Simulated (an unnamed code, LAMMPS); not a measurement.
# Na+ TFSI- in fluoroethylene carbonate at 400 K (228 atoms) in motion, part 2 of 3

Aim: follow Na+ TFSI- in fluoroethylene carbonate at 400 K (228 atoms) for a short time with forces from DFT, then look at structure and electrons in the last frame.

unnamed code; Kohn-Sham DFT, PBE+D3(BJ), PAW (set soft_2), plane waves.

The cell: 3 N, 6 S, 66 O, 60 C, 36 F, 54 H and 3 Na. The network of contacts between molecules at the start is that of the classical potential that made the cell. The density was typed from a rule of thumb and may lie off the real one at this temperature. Sampling is at Γ alone, for a cell whose shortest periodic width is 14 Å.

So far. Step 3 (Single point at the start): The r.m.s. force component of 1.3 eV/Å sets the starting point.

## Step 4: Dynamics started at 400 K

A Langevin thermostat couples each atom to a heat bath, at the price of damped dynamics. The time step is 0.5 fs, short enough for the stretching of bonds to hydrogen.

File input.yaml:

```yaml
crystal:
  lattice:
    - [14.35526, 0.0, 0.0]
    - [0.0, 14.35526, 0.0]
    - [0.0, 0.0, 14.35526]
  atoms:
    [... the 228 atom lines of step 3 ...]
kpoints:
  mp_grid: { grid: [1, 1, 1] }
hamiltonian:
  xc: pbe
  dispersion: d3bj
scf:
  occupations: { method: fermi_dirac, width: 0.025 }
output:
  forces: true
md:
  timestep: 0.5
  n_steps: 49
  ensemble: nvt_langevin
  temperature: 400
  initial_velocities: maxwell_boltzmann
  seed: 5911
```

The run is started by

```console
$ dft run input.yaml --threads 4 --pin off --max-ram 8192MiB --backend cpu --events-out ev --progress --plain --runs-dir out
```

Numbers of over 12 decimals in the logs are rounded to 6 here.

The program printed:

```text
Warning: md: disabling space-group detection — thermal motion breaks the input geometry's symmetry, so no spatial operation reduces the k-mesh or symmetrises the density; time reversal is kept, so that k and −k are solved as one point where they differ and the mesh holds both, and exact exchange and, on two spinor components, a DFT+U term hold to it where the run has them: [...]
[...]
Crystal: 228 atoms, lattice volume = 2958.239 Å³
Basis set: ecut = 420 eV, 57747 PW (Γ), exchange–correlation on 192×192×192 points (8 copies of the dense FFT grid, shifted against one another)
Bands: 738, of which v1, the nominal top of the filled ones, is band 510 counted from 1 (509 counted from 0)
Symmetry: 1 space group operations
k-points: 1
[...]
SCF iter   1: F=—  HF=-93426.481774 eV  |F-HF|=—  |Δ(HF+E_count)|=         —  Δρ=6.51e-3  dr2=1.26e0  ethr=1.77e-3  ⟨swp⟩=6.0  Hψ=3125  notcnv=0  defer=199
[...]
SCF iter  11: F=-93426.128286 eV  HF=-93426.128286 eV  |F-HF|=1.59e-8  |Δ(HF+E_count)|=   1.38e-7  Δρ=1.09e-6  dr2=3.90e-8  ethr=9.80e-12  ⟨swp⟩=3.0  Hψ=2382  notcnv=0
SCF 1 converged in 11 iterations: F = -93426.128286 eV  dr2 = 3.90e-8
[...]
md step     0: t =     0.00 fs  T =   398.2 K  F+E_penalty+E_count = -93426.12828600 eV  E_kin = 11.736808 eV  (11 SCF iters)
[... from here on, the SCF cycles and remarks between the steps are left out ...]
md step     1: t =     0.50 fs  T =   394.3 K  F+E_penalty+E_count = -93426.16573202 eV  E_kin = 11.620673 eV  (9 SCF iters)
md step     2: t =     1.00 fs  T =   399.9 K  F+E_penalty+E_count = -93426.36237647 eV  E_kin = 11.785830 eV  (9 SCF iters)
md step     3: t =     1.50 fs  T =   411.4 K  F+E_penalty+E_count = -93426.70810801 eV  E_kin = 12.123842 eV  (9 SCF iters)
md step     4: t =     2.00 fs  T =   423.3 K  F+E_penalty+E_count = -93427.16563639 eV  E_kin = 12.474949 eV  (9 SCF iters)
md step     5: t =     2.50 fs  T =   438.2 K  F+E_penalty+E_count = -93427.69918337 eV  E_kin = 12.915656 eV  (6 SCF iters)
md step     6: t =     3.00 fs  T =   455.2 K  F+E_penalty+E_count = -93428.25193519 eV  E_kin = 13.416297 eV  (6 SCF iters)
md step     7: t =     3.50 fs  T =   469.5 K  F+E_penalty+E_count = -93428.76708638 eV  E_kin = 13.837340 eV  (6 SCF iters)
md step     8: t =     4.00 fs  T =   487.2 K  F+E_penalty+E_count = -93429.21831451 eV  E_kin = 14.357339 eV  (6 SCF iters)
md step     9: t =     4.50 fs  T =   494.9 K  F+E_penalty+E_count = -93429.57723376 eV  E_kin = 14.586686 eV  (6 SCF iters)
md step    10: t =     5.00 fs  T =   504.3 K  F+E_penalty+E_count = -93429.83430370 eV  E_kin = 14.862350 eV  (9 SCF iters)
md step    11: t =     5.50 fs  T =   510.8 K  F+E_penalty+E_count = -93430.01221439 eV  E_kin = 15.053570 eV  (6 SCF iters)
md step    12: t =     6.00 fs  T =   516.6 K  F+E_penalty+E_count = -93430.12423870 eV  E_kin = 15.223574 eV  (6 SCF iters)
md step    13: t =     6.50 fs  T =   521.2 K  F+E_penalty+E_count = -93430.19233601 eV  E_kin = 15.361817 eV  (6 SCF iters)
md step    14: t =     7.00 fs  T =   524.5 K  F+E_penalty+E_count = -93430.25551693 eV  E_kin = 15.457171 eV  (6 SCF iters)
md step    15: t =     7.50 fs  T =   526.6 K  F+E_penalty+E_count = -93430.32717431 eV  E_kin = 15.518427 eV  (6 SCF iters)
md step    16: t =     8.00 fs  T =   528.9 K  F+E_penalty+E_count = -93430.41203776 eV  E_kin = 15.587295 eV  (6 SCF iters)
md step    17: t =     8.50 fs  T =   531.6 K  F+E_penalty+E_count = -93430.49749467 eV  E_kin = 15.665567 eV  (6 SCF iters)
md step    18: t =     9.00 fs  T =   532.1 K  F+E_penalty+E_count = -93430.55120103 eV  E_kin = 15.681176 eV  (6 SCF iters)
md step    19: t =     9.50 fs  T =   528.1 K  F+E_penalty+E_count = -93430.55766344 eV  E_kin = 15.565036 eV  (6 SCF iters)
md step    20: t =    10.00 fs  T =   527.3 K  F+E_penalty+E_count = -93430.52117455 eV  E_kin = 15.540215 eV  (9 SCF iters)
md step    21: t =    10.50 fs  T =   520.6 K  F+E_penalty+E_count = -93430.46401691 eV  E_kin = 15.342626 eV  (6 SCF iters)
md step    22: t =    11.00 fs  T =   518.8 K  F+E_penalty+E_count = -93430.40971606 eV  E_kin = 15.290634 eV  (6 SCF iters)
md step    23: t =    11.50 fs  T =   515.2 K  F+E_penalty+E_count = -93430.37474367 eV  E_kin = 15.184727 eV  (6 SCF iters)
[...]
md step    42: t =    21.00 fs  T =   436.8 K  F+E_penalty+E_count = -93428.65156492 eV  E_kin = 12.871689 eV  (6 SCF iters)
md step    43: t =    21.50 fs  T =   435.7 K  F+E_penalty+E_count = -93428.77381533 eV  E_kin = 12.840223 eV  (6 SCF iters)
md step    44: t =    22.00 fs  T =   437.5 K  F+E_penalty+E_count = -93428.94110508 eV  E_kin = 12.894071 eV  (6 SCF iters)
md step    45: t =    22.50 fs  T =   437.8 K  F+E_penalty+E_count = -93429.17189080 eV  E_kin = 12.901403 eV  (6 SCF iters)
md step    46: t =    23.00 fs  T =   444.2 K  F+E_penalty+E_count = -93429.48759358 eV  E_kin = 13.092522 eV  (6 SCF iters)
md step    47: t =    23.50 fs  T =   461.0 K  F+E_penalty+E_count = -93429.87427920 eV  E_kin = 13.585456 eV  (6 SCF iters)
md step    48: t =    24.00 fs  T =   471.9 K  F+E_penalty+E_count = -93430.27587453 eV  E_kin = 13.908862 eV  (6 SCF iters)
md step    49: t =    24.50 fs  T =   482.2 K  F+E_penalty+E_count = -93430.62066699 eV  E_kin = 14.212477 eV  (9 SCF iters)
SCF converged after 9 iterations
Free energy (F): -93430.620667 eV
[...]
Internal energy: -93430.620667 eV  (E = F + TS)
E sigma→0 (E₀):  -93430.620667 eV
Fermi energy:    2.238489 eV
[...]
--- Forces (eV/Å), atoms counted from 1 ---
  atom   1  N     -0.52420108     0.29820925    -0.23305357
  atom   2  S      0.83101837     1.03068464    -0.28019057
  atom   3  O     -1.51784303     0.96977550     0.08783209
  atom   4  O      1.29339502    -1.55196524    -0.14983724
  atom   5  C      1.50079460     0.36287444     1.15320337
  atom   6  F     -0.17864072    -0.84555047    -1.19551156
  atom   7  F     -0.77379774     0.05519722    -0.11595304
  atom   8  F     -0.54981306    -0.50545128    -0.45244720
  atom   9  S      0.04099363    -0.58314674    -1.02575938
  atom  10  O     -1.16497656    -0.90785085     1.87954405
  atom  11  O      0.30359408     0.80758324    -1.02546837
  atom  12  C     -0.35917254    -0.32953429     1.28876377
  atom  13  F      0.27234883     0.66456023    -0.31026402
  atom  14  F      0.27818330    -0.16083036     0.05874140
[...]
atom 227  Na     0.54372740     0.13612326    -0.05640695
  atom 228  Na    -0.13039601    -0.07479867     0.07705226
  max |Σ_I F_I| component: 1.35e-4 eV/Å
--- MD trajectory: 49 steps, t = 0.0 → 24.5 fs ---
  final state: T = 482.2 K   F+E_penalty+E_count = -93430.62066699 eV   E_kin = 14.212477 eV
```

The job ended after 33 min (4 threads of Arm Neoverse V2, shared host; peak memory 5.5 GiB; 2.2 h of CPU time).

The program notes that it switched symmetry off.

Rows from the run:

```tsv
time (fs)	T (K)	potential (meV/atom)
0.0	398	0.0
1.5	411	-2.5
3.5	470	-11.6
5.0	504	-16.3
6.5	521	-17.8
8.0	529	-18.8
10.0	527	-19.3
11.5	515	-18.6
13.0	506	-18.5
14.5	504	-17.3
16.5	469	-13.5
18.0	436	-11.3
19.5	435	-10.4
21.0	437	-11.1
23.0	444	-14.7
24.5	482	-19.7
```

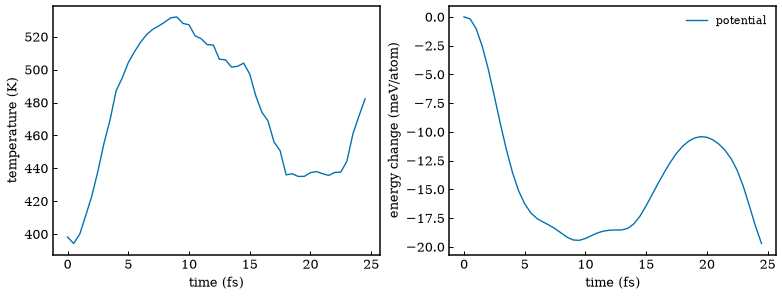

Temperature and energies against time.

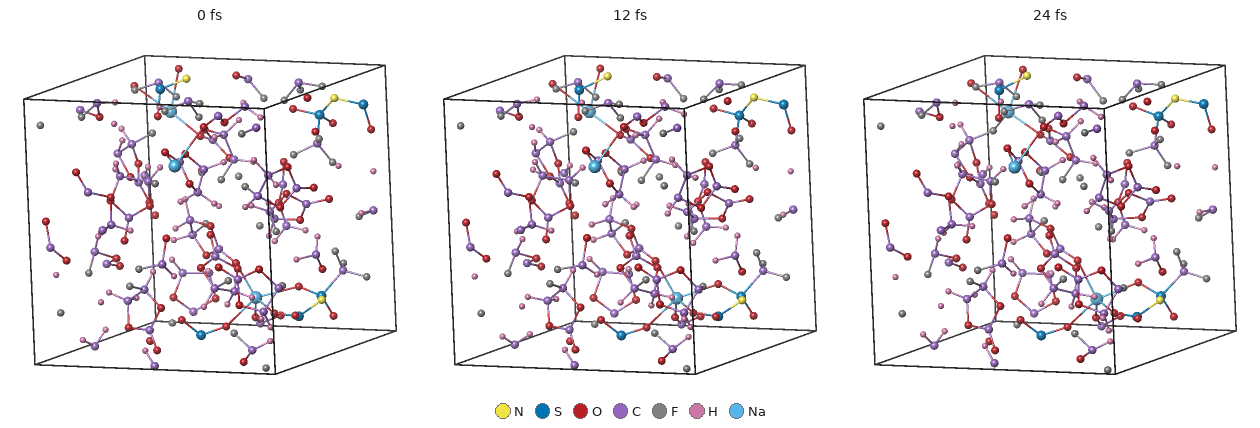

3 frames of the run. Bonds to atoms that aren't drawn are left out.

Mean square displacement from the first frame to the last: N 0.018 Å², S 0.014 Å², O 0.026 Å², C 0.020 Å², F 0.033 Å², H 0.067 Å², Na 0.011 Å².

Mean square displacement against time lag:

```tsv
time lag (fs)	C (Å²)	F (Å²)	H (Å²)	N (Å²)	Na (Å²)	O (Å²)	S (Å²)
2	3.8e-4	2.9e-4	0.00421	3.5e-4	9.2e-5	3.1e-4	1.5e-4
4	0.00146	0.00115	0.0151	0.00134	3.6e-4	0.00122	6.2e-4
6	0.00309	0.00255	0.0288	0.00283	8.0e-4	0.00270	0.00138
8	0.00508	0.00444	0.0425	0.00462	0.00139	0.00468	0.00243
10	0.00725	0.00677	0.0553	0.00651	0.00214	0.00706	0.00372
12	0.00949	0.00948	0.0671	0.00838	0.00303	0.00973	0.00521
```

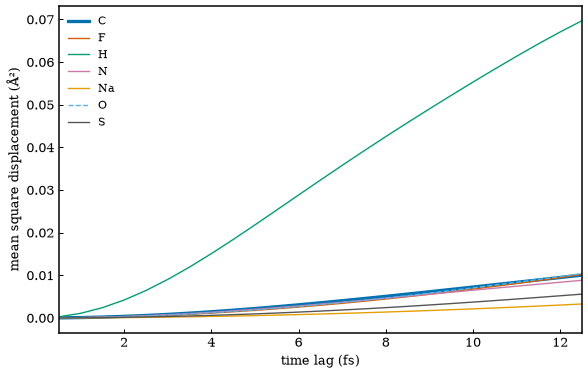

Mean square displacement, plotted against time lag.

The drift taken off is the plain mean over atoms, not the centre of mass, so with hydrogen in the cell the heavy atoms' values at short lags are too large.

Over the second half of 24 fs the temperature averages 463 K, falling from about 503 to 456 K (means over the first and last quarter of that half). From first frame to last H has the largest mean square displacement, 0.067 Å² at the end; the farthest move is 0.50 Å. The mean temperature of 463 K lies well off the 400 K of the input, so the thermostat hasn't yet brought the run to equilibrium. The run spans 0.02 ps, too short for its means to be equilibrium values.

## Step 5: Local order late in the run

The g(r) is a mean over the second half.

Density 1.58 g/cm³, 12.97 Å³ an atom.

Mean of 14 frames. g(r), total and by pair (bins of 0.2 Å):

```tsv
r (Å)	total	O-O	O-C	O-H	O-F	O-S	O-N
1.00	1.18	0.00	0.00	0.00	0.00	0.00	0.00
1.20	1.52	0.00	3.91	0.00	0.00	0.00	0.00
1.40	2.46	0.00	9.15	0.00	0.00	15.35	0.00
1.60	0.65	0.00	1.39	0.00	0.00	1.19	0.00
1.80	0.26	0.00	0.00	0.03	0.00	0.00	0.00
2.00	0.61	0.00	0.00	2.51	0.00	0.00	0.00
2.20	1.71	4.16	0.89	1.80	0.96	0.00	0.00
2.40	1.03	1.72	1.11	0.53	0.83	0.00	2.37
2.60	0.76	0.50	0.38	0.89	0.48	0.00	7.57
2.80	0.83	0.54	0.25	1.29	1.60	0.00	2.60
3.00	0.85	0.57	0.47	0.99	1.99	1.27	0.44
3.20	0.89	0.57	0.55	1.50	0.93	0.79	0.00
3.40	0.87	0.72	1.34	0.99	0.79	0.37	0.00
3.60	0.81	0.85	0.99	0.88	1.03	0.99	0.47
3.80	0.84	0.86	0.75	1.00	1.21	0.41	0.40
4.00	0.88	0.57	0.99	0.87	0.97	1.41	0.36
4.20	0.86	0.58	0.84	1.22	0.94	1.21	0.33
4.40	1.02	0.91	0.90	1.10	1.24	0.91	0.23
4.60	1.02	1.44	1.09	0.90	0.89	0.48	0.35
4.80	1.05	1.11	1.00	0.96	1.02	0.45	0.52
5.00	1.17	1.07	1.22	1.14	1.19	1.58	1.29
5.20	1.12	1.00	1.08	1.01	1.05	1.29	1.49
5.40	1.08	0.95	1.14	1.00	1.27	0.87	1.36
5.60	1.06	1.14	1.13	0.95	0.82	1.26	1.58
5.80	1.06	1.14	1.14	0.93	0.89	1.34	0.51
6.00	1.06	1.15	1.13	0.95	0.95	0.80	1.52
6.20	1.02	1.07	0.99	0.94	1.09	0.98	1.33
6.40	1.02	1.05	1.03	0.94	0.92	1.05	0.91
```

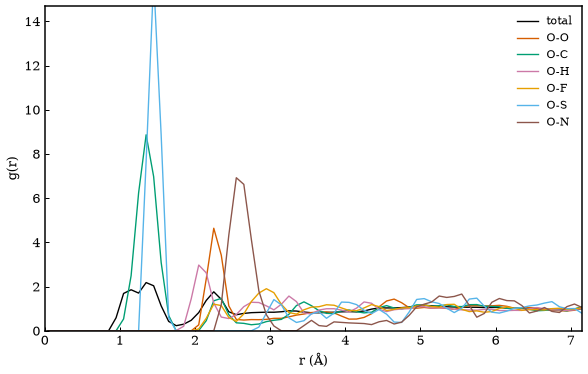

Pair distribution functions, lightly smoothed, with peaks cut at 14.

(Part 2 of 3 ends here.)

[Logs are printed without paths, hosts, clocks, repeated set-up lines and the standing remarks that a program may print on its own settings, such as how far it seeks lower states.]

[Hosts, paths, dates, database ids (printed as entryN), source tags and the programs' standing remarks are cut or masked in the printed files.]
